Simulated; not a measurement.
**Single-point calculation, with input and output: Cr3GaO6 (part 1 of 2)**

The run: single-point calculation of Cr3GaO6 (10 atoms in the cell). Method and program: DFT PBE+U, scalar-relativistic, plane waves, PAW, Ueff = 3.7 eV on Cr d, spin-polarised.

The structure was built on a prototype by a generator; it need not be a known phase. Figures and captions count atoms from 1; the log counts them from 0 in places.

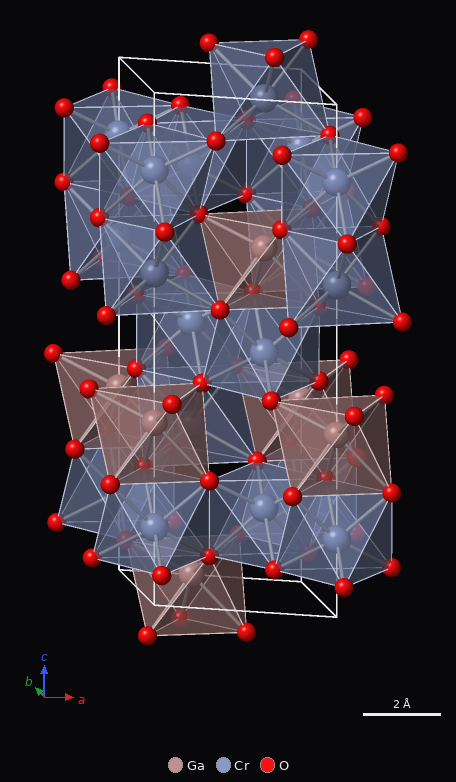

*The input geometry (polyhedral view of the cell 3 times as large as that of the calculation, set on its symmetry axes, seen slightly off an axis; polyhedra are completed across the faces of the cell).*

Results in brief:

```csv
quantity,value
outcome,converged
space group (tolerance 0.01 Å),R3 (146)
electrons treated,91
free energy,−17318.8939 eV
Fermi energy,11.471 eV
gap on the k-point mesh,2.67 eV
gap on the band path,2.66 eV
net moment of the cell,9.00 μB
integrated absolute moment,9.74 μB
pressure,0.03 GPa
largest force (length of the vector),0.004 eV/Å
hardware,"4 threads of Arm Neoverse V2, 24 GiB of memory available, shared host"
wall time,38 s (CPU time 2.5 min)
peak memory,0.77 GiB
```

Notes:

The electronic state found may not be the lowest one. Notes on the run: another magnetic order may lie lower.

Input:
```yaml
crystal:
  lattice:
    - [2.5332916567, 1.4625966182, 4.5566967764]
    - [-2.5332916567, 1.4625966182, 4.5566967764]
    - [0.0, -2.9251932415, 4.5566967748]
  atoms:
    - { symbol: Ga, position: [0.3561011241, 0.3561011241, 0.3561011241] }
    - { symbol: Cr, position: [0.1522897844, 0.1522897844, 0.1522897844], spin: 2.79 }
    - { symbol: Cr, position: [0.6482171922, 0.6482171922, 0.6482171922], spin: 2.77 }
    - { symbol: Cr, position: [0.8490013212, 0.8490013212, 0.8490013212], spin: 2.76 }
    - { symbol: O, position: [0.5512366311, 0.9484278381, 0.2478156528] }
    - { symbol: O, position: [0.2478156528, 0.5512366311, 0.9484278381] }
    - { symbol: O, position: [0.9484278381, 0.2478156528, 0.5512366311] }
    - { symbol: O, position: [0.447982905, 0.0511125825, 0.7478149684] }
    - { symbol: O, position: [0.7478149684, 0.447982905, 0.0511125825] }
    - { symbol: O, position: [0.0511125825, 0.7478149684, 0.447982905] }
basis:
  ecutwfc: 420
kpoints:
  mp_grid: { grid: [6, 6, 6] }
  band_path:
    path: [[0.0, 0.0, 0.0], [-0.0625, 0.083333, -0.270833], [0.0, 0.5, 0.5]]
    npoints: 1
hamiltonian:
  xc: pbe
  hubbard: { sites: [{ species: Cr, l: d, u_eff: 3.7 }] }
scf:
  occupations: { method: gaussian, width: 0.02 }
  n_extra_bands: 8
output:
  forces: true
  stress: true
  eigenvalues: true
  populations: true
  write_density: true
  write_potential: true
  elf: true
  volumetric_format: npy
magnetization:
  spin_polarized: true
```

Command:
```bash
dft run input.yaml --threads 4 --pin off --max-ram 10240MiB --backend cpu --events-out ev --progress --plain --runs-dir out
```

Log:
```
Warning: the band count 54 (scf.n_extra_bands) hosts the net moment |M| = 8.3200 μB (N_el = 91) but caps the reachable moment at 2·n_bands − N_el = 17.0000 μB, below the 60 bands that the automatic rule leaves for it — a moment growing past the seed, or the majority channel's smearing tail, pins there with fewer empty majority states than that count leaves; raise or omit scf.n_extra_bands unless the cap is intended
Ga: projections on atomic orbitals take those of the free atom [Ar] 3d10 4s2 4p1, of charge +0.00 (hamiltonian.pseudopotentials.projection_atoms); the dataset's partial waves leave at most 1.1e-6 of an orbital's norm unspanned inside its sphere
Cr: projections on atomic orbitals take those of the free atom [Ne] 3s2 3p6 3d5 4s1, of charge +0.00 (hamiltonian.pseudopotentials.projection_atoms); the dataset's partial waves leave at most 7.0e-7 of an orbital's norm unspanned inside its sphere
O: projections on atomic orbitals take those of the free atom [He] 2s2 2p4, of charge +0.00 (hamiltonian.pseudopotentials.projection_atoms); the dataset's partial waves leave at most 1.9e-8 of an orbital's norm unspanned inside its sphere
scf.n_extra_bands = 8 over 46 filled bands (N_el = 91.0): the run solves 54 bands
Engine: dft, aarch64-unknown-linux-gnu
Pseudopotentials: kind: paw
Pseudopotential: Ga, paw, valence charge 13, recommended cutoff 420 eV (normal), Ga.paw
Pseudopotential: Cr, paw, valence charge 14, recommended cutoff 420 eV (normal), Cr.paw
Pseudopotential: O, paw, valence charge 6, recommended cutoff 420 eV (normal), O.paw
Functional definition: PBE
  parameter kappa = 0.804
  parameter beta = 0.06672455060314922
  exchange = pbe_x(kappa = kappa, mu = beta*pi^2/3)
  correlation = pbe_c(beta = beta)
Crystal: 10 atoms, lattice volume = 101.300 Å³
Basis set: ecut = 420 eV, 1941 PW (Γ), exchange–correlation on 80×80×80 points (8 copies of the dense FFT grid, shifted against one another)
Bands: 54, of which v1, the nominal top of the filled ones, is band 46 counted from 1 (45 counted from 0)
Symmetry: 3 space group operations
Space group: R3 (ITA 146), of the structure as read, at distance tolerance 4.7e-5 Å
Magnetic group: BNS 146.10 (UNI 1240), of the structure as read, at distance tolerance 4.7e-5 Å
k-points: 40 of 216 (time reversal used)
Non-local potential: Ga, projectors of the file, l = 0: 2, l = 1: 2, l = 2: 3, l = 3: 1
Non-local potential: Cr, projectors of the file, l = 0: 3, l = 1: 2, l = 2: 3, l = 3: 1
Non-local potential: O, projectors of the file, l = 0: 2, l = 1: 2, l = 2: 1
PAW form: soft (Blöchl's): semilocal exchange-correlation on the pseudo side does not see the compensation charge
PAW one-centre angular grid: Ga, 590 points (default); XC on 64 Gauss nodes
PAW one-centre angular grid: Cr, 590 points (default); XC on 64 Gauss nodes
PAW one-centre angular grid: O, 110 points (default); XC on 64 Gauss nodes
Initial density: superposition of atomic densities (chi_scale 0.1, normalization cell, long waves kept (reshape's long-wave potential 0.02 eV rms))
Starting moments: Σ|m| = 8.32 μB on 3 of 10 sites
Initial wavefunctions: pseudopotential atomic-orbital guess
Functional: x = pbe(κ = 0.804, μ = 0.2195149727645171), c = pbe(β = 0.06672455060314922)
iter 1 solved again at ethr=2.52e-3 eV; its pass at ethr=3.10e-3 eV (dr2=2.29e0 eV) is discarded
SCF iter   1: F=—  HF=-17314.422444 eV  |F-HF|=—  |Δ(HF+E_count)|=         —  Δρ=4.80e-2 (↑4.80e-2 ↓4.55e-2)  dr2=2.29e0  dr2_m=9.53e-1  M=9.000 μB ∫|m|=10.310 μB  β_m=1.00  ethr=2.52e-3  ⟨swp⟩=1.0  Hψ=19462  notcnv=0
preconditioner: auto → Resta (q_TF=auto, 2.680 Å⁻¹)  ε∞=8.2  [insulator: Δε(μ)=0.840 eV  Ē_g=11.277 eV  σ=0.020 eV  W_gap=1.00  n_scr=26 (ndim 8)  ℏωp=30.2 eV  f_vac=0.000  D(μ)=0.00/eV (n_scr^D=0)  ε∞_Penn≈8.2]
spin=Collinear: Resta preconditioning applied to the charge; magnetization (m = ρ↑ − ρ↓) channel mixes plain (no charge-response kernel on spin).
SCF iter   2: F=—  HF=-17316.552097 eV  |F-HF|=—  |Δ(HF+E_count)|=    2.13e0  Δρ=2.69e-2 (↑2.69e-2 ↓2.43e-2)  dr2=1.27e0  dr2_m=2.22e-2  M=9.000 μB ∫|m|=10.471 μB  β_m=0.30  ethr=2.52e-3  ⟨swp⟩=3.1  Hψ=8591  notcnv=0
SCF iter   3: F=—  HF=-17317.629273 eV  |F-HF|=—  |Δ(HF+E_count)|=    1.08e0  Δρ=1.09e-2 (↑1.09e-2 ↓9.45e-3)  dr2=1.86e-1  dr2_m=9.61e-3  M=9.000 μB ∫|m|=10.452 μB  β_m=1.00  ethr=1.39e-3  ⟨swp⟩=2.5  Hψ=8038  notcnv=0  defer=4
SCF iter   4: F=—  HF=-17318.159516 eV  |F-HF|=—  |Δ(HF+E_count)|=   5.30e-1  Δρ=6.82e-3 (↑6.82e-3 ↓5.41e-3)  dr2=6.95e-2  dr2_m=5.74e-3  M=9.000 μB ∫|m|=10.320 μB  β_m=0.30  ethr=2.04e-4  ⟨swp⟩=2.5  Hψ=7221  notcnv=0  defer=130
SCF iter   5: F=—  HF=-17318.483098 eV  |F-HF|=—  |Δ(HF+E_count)|=   3.24e-1  Δρ=4.77e-3 (↑4.77e-3 ↓2.51e-3)  dr2=2.61e-2  dr2_m=7.17e-3  M=9.000 μB ∫|m|=10.226 μB  β_m=0.30  ethr=7.64e-5  ⟨swp⟩=2.9  Hψ=7119  notcnv=0  defer=130
SCF iter   6: F=—  HF=-17318.667317 eV  |F-HF|=—  |Δ(HF+E_count)|=   1.84e-1  Δρ=4.58e-3 (↑4.58e-3 ↓1.87e-3)  dr2=1.76e-2  dr2_m=7.53e-3  M=9.000 μB ∫|m|=10.150 μB  β_m=0.30  ethr=2.86e-5  ⟨swp⟩=3.0  Hψ=7152  notcnv=0  defer=130
SCF iter   7: F=—  HF=-17318.766154 eV  |F-HF|=—  |Δ(HF+E_count)|=   9.88e-2  Δρ=3.22e-3 (↑1.72e-3 ↓3.22e-3)  dr2=3.51e-3  dr2_m=5.03e-3  M=9.000 μB ∫|m|=10.106 μB  β_m=0.30  ethr=1.93e-5  ⟨swp⟩=2.8  Hψ=8682  notcnv=0  defer=130
SCF iter   8: F=—  HF=-17318.817442 eV  |F-HF|=—  |Δ(HF+E_count)|=   5.13e-2  Δρ=2.70e-3 (↑2.70e-3 ↓2.43e-3)  dr2=2.18e-4  dr2_m=6.05e-3  M=9.000 μB ∫|m|=10.042 μB  β_m=0.30  ethr=3.86e-6  ⟨swp⟩=2.7  Hψ=7238  notcnv=0  defer=128
SCF iter   9: F=—  HF=-17318.848504 eV  |F-HF|=—  |Δ(HF+E_count)|=   3.11e-2  Δρ=3.23e-3 (↑3.23e-3 ↓1.85e-3)  dr2=2.29e-3  dr2_m=5.97e-3  M=9.000 μB ∫|m|=9.988 μB  β_m=0.30  ethr=2.39e-7  ⟨swp⟩=2.5  Hψ=8323  notcnv=0  defer=123
SCF iter  10: F=—  HF=-17318.866376 eV  |F-HF|=—  |Δ(HF+E_count)|=   1.79e-2  Δρ=2.61e-3 (↑2.61e-3 ↓1.89e-3)  dr2=7.86e-4  dr2_m=4.67e-3  M=9.000 μB ∫|m|=9.949 μB  β_m=0.30  ethr=2.39e-7  ⟨swp⟩=2.5  Hψ=8868  notcnv=0  defer=118
SCF iter  11: F=—  HF=-17318.876755 eV  |F-HF|=—  |Δ(HF+E_count)|=   1.04e-2  Δρ=2.00e-3 (↑2.00e-3 ↓1.91e-3)  dr2=6.25e-5  dr2_m=3.55e-3  M=9.000 μB ∫|m|=9.917 μB  β_m=0.30  ethr=2.39e-7  ⟨swp⟩=2.5  Hψ=8592  notcnv=0  defer=115
SCF iter  12: F=—  HF=-17318.883354 eV  |F-HF|=—  |Δ(HF+E_count)|=   6.60e-3  Δρ=2.42e-3 (↑2.42e-3 ↓1.29e-3)  dr2=1.48e-3  dr2_m=3.19e-3  M=9.000 μB ∫|m|=9.884 μB  β_m=0.30  ethr=6.87e-8  ⟨swp⟩=2.6  Hψ=8756  notcnv=0  defer=111
SCF iter  13: F=—  HF=-17318.887264 eV  |F-HF|=—  |Δ(HF+E_count)|=   3.91e-3  Δρ=2.10e-3 (↑2.10e-3 ↓1.13e-3)  dr2=1.09e-3  dr2_m=2.41e-3  M=9.000 μB ∫|m|=9.859 μB  β_m=0.30  ethr=6.87e-8  ⟨swp⟩=2.5  Hψ=7802  notcnv=0  defer=111
SCF iter  14: F=—  HF=-17318.889776 eV  |F-HF|=—  |Δ(HF+E_count)|=   2.51e-3  Δρ=1.96e-3 (↑1.96e-3 ↓8.80e-4)  dr2=1.35e-3  dr2_m=1.86e-3  M=9.000 μB ∫|m|=9.838 μB  β_m=0.30  ethr=6.87e-8  ⟨swp⟩=2.1  Hψ=7327  notcnv=0  defer=111
SCF iter  15: F=—  HF=-17318.891845 eV  |F-HF|=—  |Δ(HF+E_count)|=   2.07e-3  Δρ=2.23e-3 (↑2.23e-3 ↓4.11e-4)  dr2=3.86e-3  dr2_m=1.57e-3  M=9.000 μB ∫|m|=9.817 μB  β_m=0.30  ethr=6.87e-8  ⟨swp⟩=2.0  Hψ=7706  notcnv=0  defer=111
Mixer restart at iter 15: flushing history
spin-set hold released at iteration 15 (site moments contracting): the magnetisation degrees of freedom join the quasi-Newton model from the next iteration; the mixer history was flushed
SCF iter  16: F=—  HF=-17318.892233 eV  |F-HF|=—  |Δ(HF+E_count)|=   3.88e-4  Δρ=1.27e-3 (↑1.27e-3 ↓7.63e-4)  dr2=5.53e-4  dr2_m=9.23e-4  M=9.000 μB ∫|m|=9.806 μB  β_m=0.49  ethr=6.87e-8  ⟨swp⟩=2.6  Hψ=8999  notcnv=0  defer=108
SCF iter  17: F=—  HF=-17318.893380 eV  |F-HF|=—  |Δ(HF+E_count)|=   1.15e-3  Δρ=8.46e-4 (↑8.46e-4 ↓4.49e-4)  dr2=2.54e-4  dr2_m=3.80e-4  M=9.000 μB ∫|m|=9.777 μB  β_m=0.65  ethr=6.87e-8  ⟨swp⟩=2.5  Hψ=8086  notcnv=0  defer=108
SCF iter  18: F=—  HF=-17318.893853 eV  |F-HF|=—  |Δ(HF+E_count)|=   4.73e-4  Δρ=1.31e-4 (↑5.83e-5 ↓1.31e-4)  dr2=1.63e-5  dr2_m=5.49e-6  M=9.000 μB ∫|m|=9.739 μB  β_m=0.83  ethr=6.87e-8  ⟨swp⟩=2.5  Hψ=8687  notcnv=0  defer=108
SCF iter  19: F=—  HF=-17318.893864 eV  |F-HF|=—  |Δ(HF+E_count)|=   1.08e-5  Δρ=5.57e-5 (↑5.57e-5 ↓3.26e-5)  dr2=5.95e-6  dr2_m=2.59e-7  M=9.000 μB ∫|m|=9.737 μB  β_m=0.67  ethr=1.80e-8  ⟨swp⟩=2.0  Hψ=6834  notcnv=0  defer=108
SCF iter  20: F=—  HF=-17318.893862 eV  |F-HF|=—  |Δ(HF+E_count)|=   2.00e-6  Δρ=1.20e-5 (↑1.20e-5 ↓5.76e-6)  dr2=1.04e-7  dr2_m=2.88e-8  M=9.000 μB ∫|m|=9.737 μB  β_m=0.84  ethr=6.54e-9  ⟨swp⟩=2.0  Hψ=6432  notcnv=0  defer=108
iter 21 met the thresholds in force, and the SCF goes on: an eigenvalue changes by 0.62 meV, over its tolerance of 0.50 meV (output.eigenvalues, Limitations)
SCF iter  21: F=-17318.893862 eV  HF=-17318.893862 eV  |F-HF|=1.71e-8  |Δ(HF+E_count)|=   2.15e-7  Δρ=5.79e-6 (↑5.79e-6 ↓2.78e-6)  dr2=3.51e-8  dr2_m=5.97e-9  M=9.000 μB ∫|m|=9.737 μB  β_m=0.92  ethr=1.10e-10  ⟨swp⟩=10.6  Hψ=26775  notcnv=0
iter 22 met the thresholds in force, and the SCF goes on: an eigenvalue changes by 0.64 meV, over its tolerance of 0.50 meV (output.eigenvalues, Limitations)
SCF iter  22: F=-17318.893862 eV  HF=-17318.893863 eV  |F-HF|=2.36e-8  |Δ(HF+E_count)|=   6.52e-8  Δρ=4.07e-6 (↑4.07e-6 ↓1.63e-6)  dr2=2.43e-8  dr2_m=2.43e-9  M=9.000 μB ∫|m|=9.737 μB  β_m=1.00  ethr=3.85e-11  ⟨swp⟩=5.5  Hψ=24800  notcnv=0
Mixer restart at iter 22: flushing history
SCF iter  23: F=-17318.893862 eV  HF=-17318.893863 eV  |F-HF|=3.74e-7  |Δ(HF+E_count)|=   7.71e-8  Δρ=1.16e-5 (↑1.16e-5 ↓5.16e-6)  dr2=3.71e-7  dr2_m=1.07e-8  M=9.000 μB ∫|m|=9.737 μB  β_m=1.00  ethr=2.67e-11  ⟨swp⟩=2.5  Hψ=7961  notcnv=0  κ⁻¹=1.0e0(r=1)
SCF iter  24: F=-17318.893863 eV  HF=-17318.893863 eV  |F-HF|=4.35e-9  |Δ(HF+E_count)|=   7.39e-8  Δρ=1.29e-6 (↑1.29e-6 ↓7.40e-7)  dr2=3.35e-9  dr2_m=2.36e-10  M=9.000 μB ∫|m|=9.737 μB  ethr=2.67e-11  ⟨swp⟩=5.4  Hψ=24493  notcnv=0
SCF 1 converged in 24 iterations: F = -17318.893863 eV  dr2 = 3.35e-9
  greatest PAW one-centre occupation: 1.000 electrons in one spin orbital (limit 2), on the Cr atom at site 1 (counted from 0), in its partial waves of l = 0
```

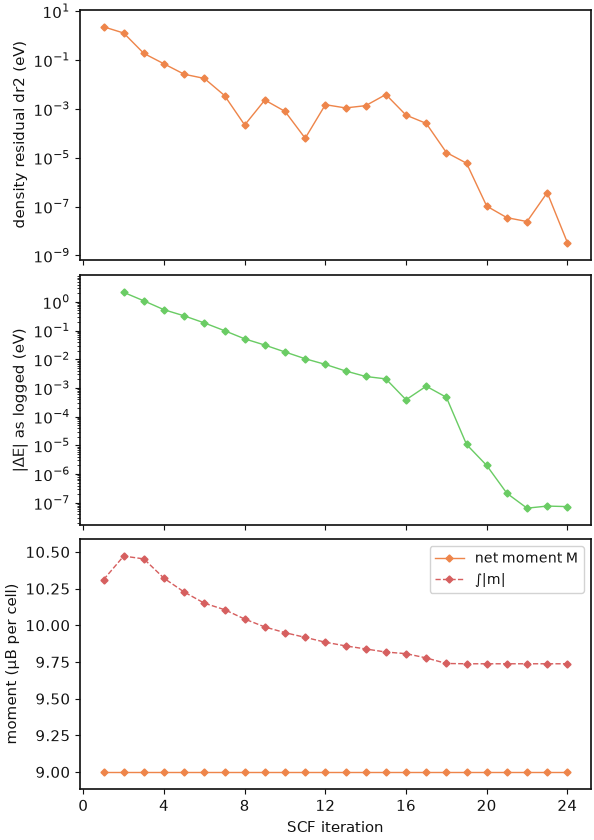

*Convergence of the self-consistent field: density residual dr2, size of the energy change and magnetic moment against the SCF iteration.*

The residual falls unevenly and jumps up by a factor of two or more 4 times on the way down. The net moment stays at 9.0 μB per cell.
